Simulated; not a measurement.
# Where in k electrons pass: Σ9(114) grain boundary in bcc W

Electrons pass Σ9(114) grain boundary in bcc W along the stacking direction (PBE). Each point is one wave vector in the plane, which is kept on the way through; one spin is counted, at the Fermi level. The mesh has 16 × 16 points. Spin–orbit coupling is left out.

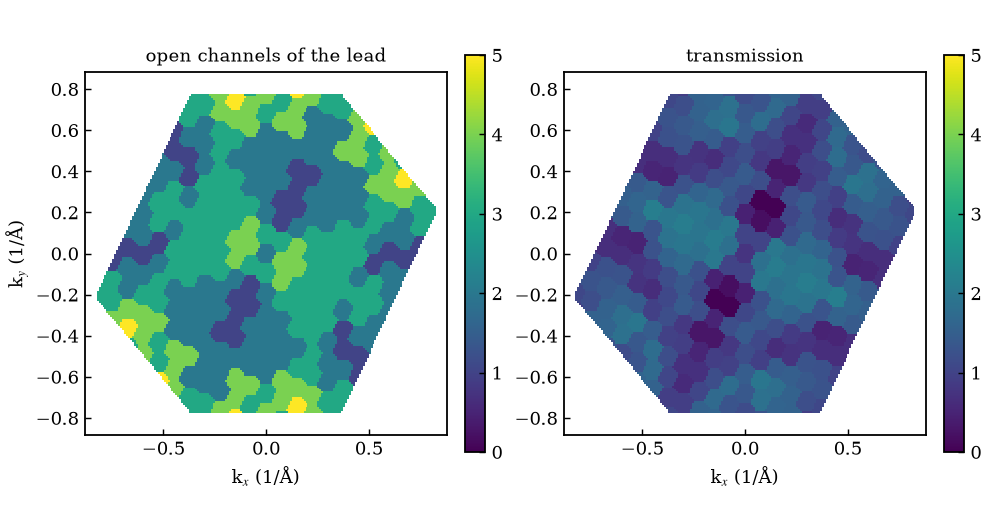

Averaged over the zone the lead offers 2.62 channels a cell and 1.2 pass, 47 %.

Values given without a source come from calculations.

The run (SCF and transmission, PBE, W, 56 atoms, k-mesh 6×6×1, cutoff 420 eV) took 19 min on 8 threads of Arm Neoverse N1, shared host.
